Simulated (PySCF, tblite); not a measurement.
# Ge2H6S: metal-cation adducts, part 2 of 2

tblite 0.8.0 and PySCF 2.14.0. Atoms count from 0. Earlier steps stand in the parts before.

## 9. Single point (CuGe2H6S+): wB97X-D3(BJ)/def2-TZVP

Geometry: PBE0-D3(BJ)/def2-SVP.

What the job is given:

```
{"job": {"kind": "sp", "xc": "wB97X", "basis": "def2-TZVP", "d3": "d3bj", "grid": 2}, "charge": 1, "multiplicity": 1}
Ge     1.802149    -0.182990    -0.028067
S      0.082486     0.140020    -1.535840
Ge    -1.756792     0.271366    -0.146142
H      2.999154    -0.480209    -0.929221
H      1.877985     1.146661     0.720354
H      1.384804    -1.363735     0.853290
H     -1.705923    -0.966415     0.754136
H     -2.925500     0.270476    -1.129809
H     -1.550682     1.586166     0.603848
Cu    -0.138857    -1.814916    -2.501074
```

The log of the run:

```text
coarse grid: 43424 points
cycle   1  E = -6195.5675536908  dE = -9.739e-01  |g| = 2.412e+00  |ddm| = 2.517e+00
cycle   2  E = -6194.8396354099  dE =  7.279e-01  |g| = 4.096e+00  |ddm| = 1.792e+00
cycle   3  E = -6196.0463451638  dE = -1.207e+00  |g| = 2.951e-01  |ddm| = 9.895e-01
cycle   4  E = -6196.0533549485  dE = -7.010e-03  |g| = 1.371e-01  |ddm| = 1.562e-01
cycle   5  E = -6196.0547924394  dE = -1.437e-03  |g| = 2.180e-02  |ddm| = 5.363e-02
cycle   6  E = -6196.0549280437  dE = -1.356e-04  |g| = 5.283e-03  |ddm| = 2.578e-02
cycle   7  E = -6196.0549495332  dE = -2.149e-05  |g| = 3.375e-03  |ddm| = 9.994e-03
cycle   8  E = -6196.0549580112  dE = -8.478e-06  |g| = 1.168e-03  |ddm| = 7.730e-03
final grid: 83096 points
cycle   9  E = -6196.0549896212  dE = -1.255e-06  |g| = 1.333e-03  |ddm| = 2.780e-03
cycle  10  E = -6196.0549897451  dE = -1.239e-07  |g| = 2.866e-03  |ddm| = 1.972e-03
cycle  11  E = -6196.0549903713  dE = -6.262e-07  |g| = 3.764e-04  |ddm| = 6.701e-04
cycle  12  E = -6196.0549906677  dE = -2.963e-07  |g| = 1.831e-04  |ddm| = 2.001e-03
cycle  13  E = -6196.0549906978  dE = -3.008e-08  |g| = 2.658e-05  |ddm| = 7.451e-04
cycle  14  E = -6196.0549906981  dE = -2.838e-10  |g| = 1.072e-05  |ddm| = 4.757e-05
converged SCF energy = -6196.0549906981
```

Run time: 30 s. Hardware: 1 thread of Arm Neoverse V2, shared host; peak memory 1 GiB.

## 10. Relaxing the molecule with GFN2-xTB

This step treats Ge2H6NaS+, `[GeH3][S][GeH3].[Na+]`.

What the job is given:

```
{"job": {"kind": "relax", "xc": "GFN2-xTB", "basis": "xTB"}, "charge": 1, "multiplicity": 1}
Ge     1.696500    -0.230300     0.068500
S      0.010400    -0.353900    -1.434000
Ge    -1.655600     0.198000    -0.072200
H      2.947800    -0.613500    -0.708300
H      1.793100     1.213800     0.612900
H      1.409500    -1.184200     1.242100
H     -1.758700    -0.763400     1.102700
H     -2.923200     0.123600    -0.940000
H     -1.465000     1.632800     0.447700
Na     0.013200    -1.568200    -3.984400
```

The log of the run:

```text
step      E/eV     max force
  0    -273.32416    0.926
  1    -273.35381    0.603
  2    -273.38860    0.363
  3    -273.39237    0.307
  4    -273.40193    0.161
  5    -273.40346    0.161
  6    -273.40939    0.216
  7    -273.41192    0.228
  8    -273.41729    0.175
  9    -273.41959    0.118
 10    -273.42150    0.132
 11    -273.42334    0.173
 12    -273.42624    0.184
 13    -273.42848    0.119
 14    -273.42937    0.062
 15    -273.42953    0.032
 16    -273.42963    0.043
 17    -273.42983    0.050
 18    -273.43005    0.041
 19    -273.43021    0.027
 20    -273.43027    0.019
 21    -273.43031    0.018
 22    -273.43037    0.026
 23    -273.43047    0.037
 24    -273.43064    0.058
 25    -273.43086    0.070
 26    -273.43114    0.066
 27    -273.43148    0.062
 28    -273.43187    0.062
 29    -273.43224    0.056
 30    -273.43256    0.066
 31    -273.43289    0.061
 32    -273.43337    0.071
 33    -273.43416    0.095
 34    -273.43526    0.116
 35    -273.43640    0.112
 36    -273.43717    0.068
 37    -273.43743    0.039
 38    -273.43752    0.029
 39    -273.43761    0.034
 40    -273.43773    0.046
 41    -273.43792    0.051
 42    -273.43810    0.035
 43    -273.43819    0.016
 44    -273.43821    0.011
 45    -273.43822    0.011
 46    -273.43825    0.015
 47    -273.43830    0.022
 48    -273.43837    0.029
 49    -273.43844    0.026
 50    -273.43849    0.016
 51    -273.43853    0.018
 52    -273.43859    0.024
 53    -273.43874    0.045
 54    -273.43909    0.077
 55    -273.43976    0.107
 56    -273.44053    0.103
 57    -273.44106    0.055
 58    -273.44126    0.020
 59    -273.44130    0.015
 60    -273.44134    0.024
 61    -273.44140    0.027
 62    -273.44148    0.023
 63    -273.44153    0.013
 64    -273.44154    0.009
```

The steps of the relaxation: (not every step is listed)

| step | energy from step 0 (eV) | largest force (eV/Å) |
| --- | --- | --- |
| 0 | 0.0000 | 0.9262 |
| 1 | -0.0297 | 0.6025 |
| 2 | -0.0644 | 0.3627 |
| 3 | -0.0682 | 0.3074 |
| 4 | -0.0778 | 0.1610 |
| 5 | -0.0793 | 0.1610 |
| 6 | -0.0852 | 0.2163 |
| 7 | -0.0878 | 0.2275 |
| 8 | -0.0931 | 0.1755 |
| 13 | -0.1043 | 0.1189 |
| 18 | -0.1059 | 0.0413 |
| 23 | -0.1063 | 0.0375 |
| 28 | -0.1077 | 0.0620 |
| 33 | -0.1100 | 0.0951 |
| 38 | -0.1134 | 0.0286 |
| 43 | -0.1140 | 0.0163 |
| 48 | -0.1142 | 0.0294 |
| 53 | -0.1146 | 0.0450 |
| 58 | -0.1171 | 0.0195 |
| 59 | -0.1171 | 0.0151 |
| 60 | -0.1172 | 0.0236 |
| 61 | -0.1172 | 0.0275 |
| 62 | -0.1173 | 0.0234 |
| 63 | -0.1174 | 0.0131 |
| 64 | -0.1174 | 0.0094 |

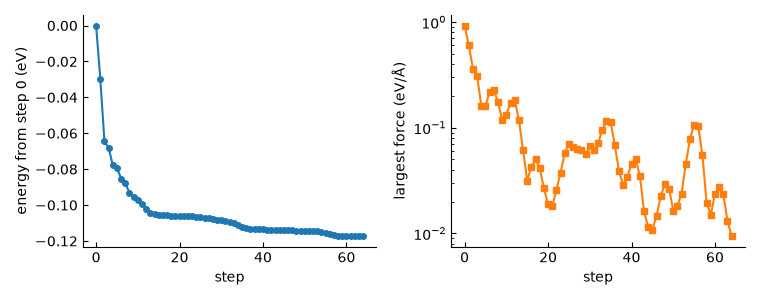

Energy and largest force along the relaxation.

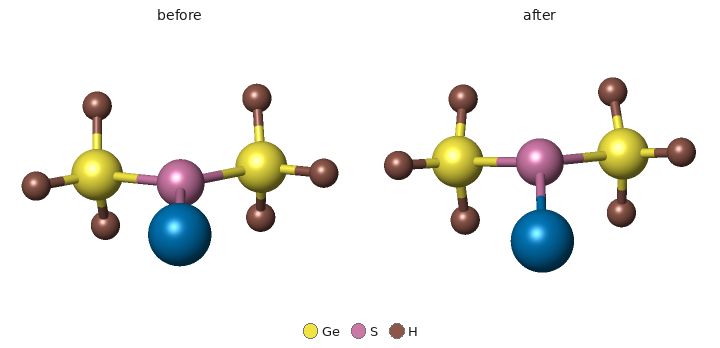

The geometry before (left) and after (right).

Distances of close pairs at the start and the end, largest changes first:

| bond | before (Å) | after (Å) | change (Å) |
| --- | --- | --- | --- |
| S1–Na9 | 2.825 | 2.670 | -0.155 |
| Ge0–H4 | 1.546 | 1.497 | -0.049 |
| Ge2–H8 | 1.538 | 1.497 | -0.040 |
| Ge2–H7 | 1.538 | 1.498 | -0.040 |
| Ge0–H5 | 1.539 | 1.502 | -0.037 |
| Ge0–H3 | 1.522 | 1.498 | -0.024 |
| S1–Ge2 | 2.221 | 2.245 | +0.024 |
| Ge2–H6 | 1.522 | 1.502 | -0.020 |

The end geometry stands in the next job.

## 11. Infrared spectrum with GFN2-xTB

What the job is given:

```
{"job": {"kind": "ir", "xc": "GFN2-xTB", "basis": "xTB"}, "charge": 1, "multiplicity": 1}
Ge     1.704524    -0.178493     0.050612
S      0.057358    -0.147454    -1.473778
Ge    -1.672722     0.254191    -0.100491
H      2.929471    -0.408287    -0.780561
H      1.674603     1.156049     0.728762
H      1.424602    -1.309945     0.997985
H     -1.762359    -0.901782     0.854032
H     -2.840142     0.325135    -1.036493
H     -1.378094     1.548161     0.593206
Na    -0.069301    -1.882917    -3.498242
```

The log of the run:

```text
mode    cm-1     km/mol
  1      38.6     10.20
  2      49.8     12.02
  3      75.0      0.98
  4      76.5      0.52
  5      94.5      1.59
  6     132.5     16.23
  7     349.8     33.88
  8     356.3     63.81
  9     485.0      9.01
 10     495.4    105.35
 11     497.7     63.05
 12     536.4     70.97
 13     714.5    484.24
 14     732.8    277.39
 15     779.8      1.72
 16     790.6    213.38
 17     795.1     69.70
 18     802.4    156.99
 19    1934.4     31.12
 20    1935.1     37.51
 21    2019.7     81.02
 22    2033.2    555.47
 23    2043.1    194.50
 24    2056.7    373.58
ZPE 118.580  H(298)-E 146.388  G(298)-E 23.338 kJ/mol  S 412.71 J/(mol K)
```

The strongest bands and the atoms that carry them (share of the mass-weighted mode):

| cm⁻¹ | km/mol | atoms |
| --- | --- | --- |
| 495 | 105.3 | H8 29 %, H6 22 %, H5 21 %, H4 12 % |
| 714 | 484.2 | H4 18 %, H8 18 %, H6 16 %, H5 16 % |
| 733 | 277.4 | H3 21 %, H7 20 %, H4 15 %, H8 15 % |
| 791 | 213.4 | H7 31 %, H3 26 %, H4 13 %, H6 11 % |
| 802 | 157.0 | H5 26 %, H6 23 %, H4 21 %, H8 20 % |
| 2033 | 555.5 | H6 28 %, H5 24 %, H8 14 %, H3 12 % |
| 2043 | 194.5 | H7 26 %, H8 25 %, H4 25 %, H3 21 % |
| 2057 | 373.6 | H4 28 %, H8 24 %, H3 24 %, H7 22 % |

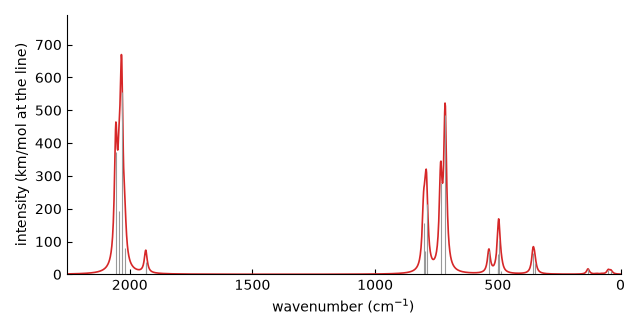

The infrared spectrum from these modes, unscaled. Lines are broadened to a width of 14 cm⁻¹ (Lorentzian).

## 12. Geometry optimisation at PBE0-D3(BJ)/def2-SVP

This step treats Ge₂H₆NaS+, `[GeH3][S][GeH3].[Na+]`.

The job, as its differences from that of step 11:

```diff
@@ -1,2 +1,2 @@
-{"job": {"kind": "ir", "xc": "GFN2-xTB", "basis": "xTB"}, "charge": 1, "multiplicity": 1}
+{"job": {"xc": "PBE0", "basis": "def2-SVP", "d3": "d3bj", "grid": 1, "kind": "geom"}, "charge": 1, "multiplicity": 1}
 Ge     1.704524    -0.178493     0.050612
```

The log of the run:

```text
step   0  E = -4716.48484191  max force = 0.011149
step   1  E = -4716.48760730  max force = 0.003504
step   2  E = -4716.48794481  max force = 0.000413
step   3  E = -4716.48791481  max force = 0.000637
step   4  E = -4716.48792986  max force = 0.000275
step   5  E = -4716.48792423  max force = 0.000240
step   6  E = -4716.48791987  max force = 0.000188
step   7  E = -4716.48792288  max force = 0.000077
step   8  E = -4716.48792566  max force = 0.000047
step   9  E = -4716.48792682  max force = 0.000101
step  10  E = -4716.48792745  max force = 0.000088
optimisation converged
```

Wall time 87 s (1 thread of Arm Neoverse V2, shared host); peak memory 0.57 GiB.

Step by step:

| step | energy from step 0 (eV) | largest force component (eV/Å) |
| --- | --- | --- |
| 0 | 0.0000 | 0.5733 |
| 1 | -0.0753 | 0.1802 |
| 2 | -0.0844 | 0.0212 |
| 3 | -0.0836 | 0.0328 |
| 4 | -0.0840 | 0.0141 |
| 5 | -0.0839 | 0.0123 |
| 6 | -0.0838 | 0.0097 |
| 7 | -0.0838 | 0.0040 |
| 8 | -0.0839 | 0.0024 |
| 9 | -0.0839 | 0.0052 |
| 10 | -0.0840 | 0.0045 |

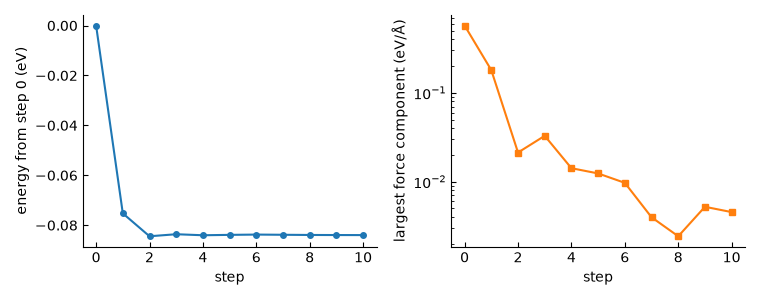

Energy and force, step by step.

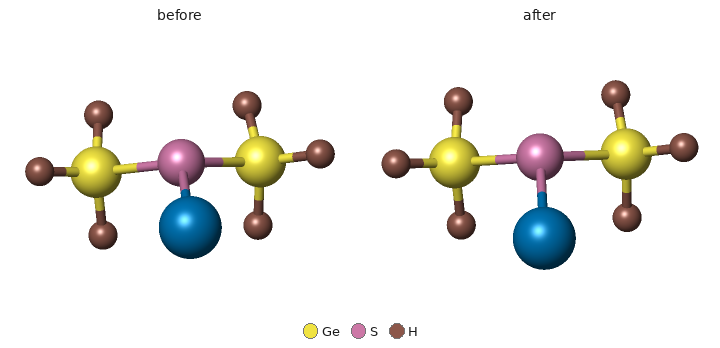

The geometry before (left) and after (right).

Close pairs (by a distance rule), those that changed most:

| bond | before (Å) | after (Å) | change (Å) |
| --- | --- | --- | --- |
| Ge2–H7 | 1.498 | 1.531 | +0.033 |
| Ge0–H3 | 1.498 | 1.531 | +0.033 |
| Ge0–H4 | 1.497 | 1.530 | +0.032 |
| Ge2–H8 | 1.497 | 1.530 | +0.032 |
| Ge2–H6 | 1.502 | 1.533 | +0.031 |
| Ge0–H5 | 1.502 | 1.533 | +0.031 |
| Ge0–S1 | 2.245 | 2.273 | +0.028 |
| S1–Ge2 | 2.245 | 2.273 | +0.028 |

The next job starts from the end point, and lists it.

| at the end point | value |
| --- | --- |
| point group (found at 0.08 Å tolerance) | Cs |
| rotational constants (GHz, main isotopes) | 1.506, 0.984, 0.619 |

## 13. Single point (Ge₂H₆NaS+): wB97X-D3(BJ)/def2-TZVP

Geometry: PBE0-D3(BJ)/def2-SVP.

What the job is given:

```
{"job": {"kind": "sp", "xc": "wB97X", "basis": "def2-TZVP", "d3": "d3bj", "grid": 2}, "charge": 1, "multiplicity": 1}
Ge     1.764893    -0.116137     0.101916
S      0.106814    -0.173633    -1.451119
Ge    -1.757750     0.254428    -0.223984
H      3.027790    -0.382828    -0.721897
H      1.715937     1.287537     0.707458
H      1.481604    -1.220260     1.126711
H     -1.919920    -0.882913     0.790874
H     -2.873045     0.274142    -1.273113
H     -1.516490     1.612451     0.437288
Na     0.037587    -2.200197    -3.166811
```

The log of the run:

```text
coarse grid: 42096 points
cycle   1  E = -4717.8387645672  dE = -1.132e+00  |g| = 9.147e-01  |ddm| = 2.362e+00
cycle   2  E = -4717.8593332444  dE = -2.057e-02  |g| = 9.515e-01  |ddm| = 8.077e-01
cycle   3  E = -4717.9259560885  dE = -6.662e-02  |g| = 3.180e-02  |ddm| = 3.586e-01
cycle   4  E = -4717.9263845352  dE = -4.284e-04  |g| = 1.369e-02  |ddm| = 5.581e-02
cycle   5  E = -4717.9264480695  dE = -6.353e-05  |g| = 3.764e-03  |ddm| = 1.787e-02
cycle   6  E = -4717.9264525279  dE = -4.458e-06  |g| = 8.059e-04  |ddm| = 4.744e-03
final grid: 81368 points
cycle   7  E = -4717.9263807249  dE = -4.205e-07  |g| = 5.305e-04  |ddm| = 1.637e-03
cycle   8  E = -4717.9263807934  dE = -6.850e-08  |g| = 3.978e-04  |ddm| = 7.111e-04
cycle   9  E = -4717.9263808143  dE = -2.092e-08  |g| = 7.719e-05  |ddm| = 2.499e-04
cycle  10  E = -4717.9263808190  dE = -4.721e-09  |g| = 4.403e-05  |ddm| = 1.797e-04
converged SCF energy = -4717.9263808190
```

Run time: 14 s. Hardware: 1 thread of Arm Neoverse V2, shared host; peak memory 0.91 GiB.

## 14. Metal-cation adducts: wB97X-D3(BJ)/def2-TZVP

This step combines the energies above: geometries from PBE0-D3(BJ)/def2-SVP, zero-point and thermal terms from GFN2-xTB.

What the job is given:

```
{"job": {"kind": "mc", "partners": ["Cu+", "Na+"], "geom": {"xc": "PBE0", "basis": "def2-SVP", "d3": "d3bj", "grid": 1}, "level": {"xc": "wB97X", "basis": "def2-TZVP", "d3": "d3bj"}}, "charge": 0, "multiplicity": 1}
Ge     1.680254    -0.224164     0.073759
S      0.021166    -0.362589    -1.410977
Ge    -1.673093     0.205609    -0.075365
H      2.950261    -0.628140    -0.687678
H      1.796298     1.217658     0.601569
H      1.420458    -1.182444     1.250895
H     -1.759120    -0.769228     1.113670
H     -2.934598     0.114558    -0.945002
H     -1.474003     1.639591     0.448928
```

Output (the driver's rows laid out field by field):

```text
metal-cation adducts, wB97X-D3(BJ)/def2-TZVP // PBE0-D3(BJ)/def2-SVP

row 1
  formula                 CuGe2H6S
  charge                  1
  multiplicity            1
  smiles                  [GeH3][S][GeH3].[Cu+]
  kept                    yes
  pieces                  1
  point_group             Cs
  partner                 Cu+
  start_atom              1
  bound_to                1 S 2.191
  nearest                 1 S 2.191
  parent_bonds_kept       yes
  electronic              258.45
  enthalpy                256.6
  free_energy             224.6
  partner_charge          0.698

row 2
  formula                 Ge2H6NaS
  charge                  1
  multiplicity            1
  smiles                  [GeH3][S][GeH3].[Na+]
  kept                    yes
  pieces                  1
  point_group             Cs
  partner                 Na+
  start_atom              1
  bound_to                1 S 2.656
  nearest                 1 S 2.656
  parent_bonds_kept       yes
  electronic              110.86
  enthalpy                110.07
  free_energy             82.43
  partner_charge          0.896
```

It took 3.7 min on 1 thread of Arm Neoverse V2, shared host; peak memory 0.56 GiB.

Some single points behind these values are not shown above.

Energy given off on binding (kJ/mol, gas phase, 298 K for the thermal columns):

| partner | nearest atom | electronic | enthalpy | free energy |
| --- | --- | --- | --- | --- |
| Cu+ | S1, 2.19 Å | 258.4 | 256.6 | 224.6 |
| Na+ | S1, 2.66 Å | 110.9 | 110.1 | 82.4 |

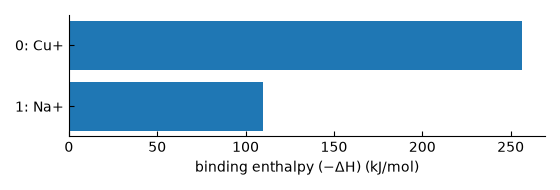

Energy given off on binding, as enthalpies.

## 15. What came out

This closing draws on all 2 parts.

| quantity | value |
| --- | --- |
| strongest single infrared mode (GFN2-xTB) | 1998 cm⁻¹, 848 km/mol |
| zero-point energy (GFN2-xTB) | 28.2 kcal/mol |
| rotational constants (main isotopes) | 7.45, 1.10, 0.98 GHz |
| binding enthalpy (−ΔH), Cu+ (wB97X-D3(BJ)/def2-TZVP) | 256.6 kJ/mol |
| binding enthalpy (−ΔH), Na+ (wB97X-D3(BJ)/def2-TZVP) | 110.1 kJ/mol |

**Reading.** No mode is imaginary among the 21: a minimum at this level. The strongest single mode, at 1998 cm⁻¹, is spread over several atoms, H4, H5, H6, H8 among them. GFN2-xTB is a fitted tight-binding method: band positions and strengths are rough. Its intensities can rank the bands wrongly. Relaxing lowered the energy by 0.095 eV in 3 steps; the close pair that moved most is Ge2–H7, from 1.496 to 1.535 Å (PBE0/def2-SVP). Steps that list no spin-orbit terms leave them out, which matters at and beside the heavy atoms. At wB97X-D3(BJ)/def2-TZVP the binding enthalpy (−ΔH) runs from 110.1 kJ/mol (Na+) to 256.6 kJ/mol (Cu+).
